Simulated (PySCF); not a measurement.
## NMR shielding calculation of C₃H₁₂OSi₃

- system: C₃H₁₂OSi₃, SMILES C=C(C)[SiH2][SiH2]O[SiH3]
- method: GIAO PBE/def2-SVP NMR shielding, non-relativistic, gas phase (PySCF 2.14.0)

The run did not end well. The geometry comes from this level: GFN2-xTB.

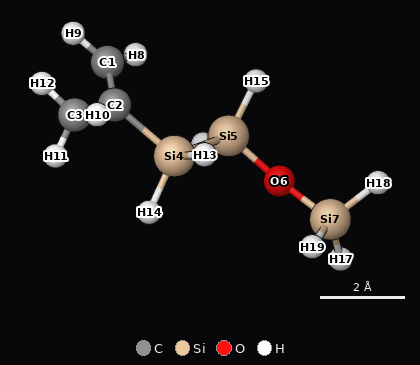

Figure 1. The structure as given in the input (ball-and-stick view, seen at a tilt; atoms are numbered from 1 in the order of the input). Bond lengths as drawn: C–C 1.33 to 1.50 Å, C–H 1.08 to 1.09 Å, C–Si 1.89 Å, H–Si 1.46 to 1.48 Å, O–Si 1.61 to 1.63 Å and Si–Si 2.30 Å.

Input:
```
{"job": {"kind": "nmr", "xc": "PBE", "basis": "def2-SVP", "pop": true, "scf": {"diis": false, "max_cycle": 66}}, "charge": 0, "multiplicity": 1}
C     -2.411366     1.092870     0.721308
C     -2.052944    -0.061683     0.175927
C     -3.076515    -1.080746    -0.216308
Si    -0.244546    -0.516556    -0.155143
Si     1.166339     1.204348     0.430564
O      2.683670     0.690460     0.145432
Si     3.985241    -0.263535     0.134399
H     -1.687701     1.840203     1.006029
H     -3.445508     1.347092     0.907232
H     -2.884239    -2.019967     0.299376
H     -3.011365    -1.278315    -1.285026
H     -4.086441    -0.749853     0.019898
H      0.000966    -1.787275     0.561881
H     -0.169798    -0.906327    -1.579470
H      1.153698     1.598690     1.846601
H      1.093526     2.429308    -0.374500
H      4.908641     0.370344    -0.801372
H      4.511327    -0.309647     1.497285
H      3.557211    -1.590159    -0.311248
```

The first line tells a small driver script what to run in PySCF; the rest is the geometry in Å.

Run on 1 CPU thread, shared host.

Launch command:
```bash
OMP_NUM_THREADS=1 python <driver script> task.json out
```

Output:
```
final grid: 145080 points
cycle   1  E = -1063.9375736802  dE =  4.485e-01  |g| = 9.496e-01  |ddm| = 4.291e+00
cycle   2  E = -1063.0509515250  dE =  8.866e-01  |g| = 2.219e+00  |ddm| = 3.433e+00
cycle   3  E = -1061.5311022450  dE =  1.520e+00  |g| = 3.350e+00  |ddm| = 4.729e+00
cycle   4  E = -1049.2049297776  dE =  1.233e+01  |g| = 4.628e+00  |ddm| = 1.473e+01
cycle   5  E = -931.0640696349  dE =  1.181e+02  |g| = 1.795e+01  |ddm| = 2.593e+01
cycle   6  E = -656.5854370656  dE =  2.745e+02  |g| = 1.925e+01  |ddm| = 9.282e+01
cycle   7  E = -501.2046790904  dE =  1.554e+02  |g| = 1.509e+01  |ddm| = 1.213e+02
cycle   8  E = -423.0411195208  dE =  7.816e+01  |g| = 2.098e+01  |ddm| = 1.058e+02
cycle   9  E = -504.6024477625  dE = -8.156e+01  |g| = 1.107e+01  |ddm| = 1.100e+02
cycle  10  E = -421.5002870632  dE =  8.310e+01  |g| = 2.098e+01  |ddm| = 1.095e+02
[... 46 cycles left out ...]
cycle  57  E = -504.6568952886  dE = -8.319e+01  |g| = 1.110e+01  |ddm| = 1.095e+02
cycle  58  E = -421.4648976354  dE =  8.319e+01  |g| = 2.098e+01  |ddm| = 1.095e+02
cycle  59  E = -504.6568952886  dE = -8.319e+01  |g| = 1.110e+01  |ddm| = 1.095e+02
cycle  60  E = -421.4648976353  dE =  8.319e+01  |g| = 2.098e+01  |ddm| = 1.095e+02
cycle  61  E = -504.6568952886  dE = -8.319e+01  |g| = 1.110e+01  |ddm| = 1.095e+02
cycle  62  E = -421.4648976354  dE =  8.319e+01  |g| = 2.098e+01  |ddm| = 1.095e+02
cycle  63  E = -504.6568952886  dE = -8.319e+01  |g| = 1.110e+01  |ddm| = 1.095e+02
cycle  64  E = -421.4648976353  dE =  8.319e+01  |g| = 2.098e+01  |ddm| = 1.095e+02
cycle  65  E = -504.6568952886  dE = -8.319e+01  |g| = 1.110e+01  |ddm| = 1.095e+02
cycle  66  E = -421.4648976354  dE =  8.319e+01  |g| = 2.098e+01  |ddm| = 1.095e+02
SCF not converged, last energy = -421.4648976354
```

Outcome:

```tsv
quantity	value
outcome	not converged
total energy	−421.464898 hartree
HOMO	−157.37 eV
LUMO	−155.01 eV
dipole moment	933.34 D
wall time	1.7 min
peak memory	0.61 GiB
```

Diagnosis:

Some settings of this run were drawn to be unusual or wrong. The run did not converge. At least one of its steps failed, so the values that rest on that step are not results.

Hardware: one thread of Intel Xeon Platinum 8488C. The machine was shared with other jobs.
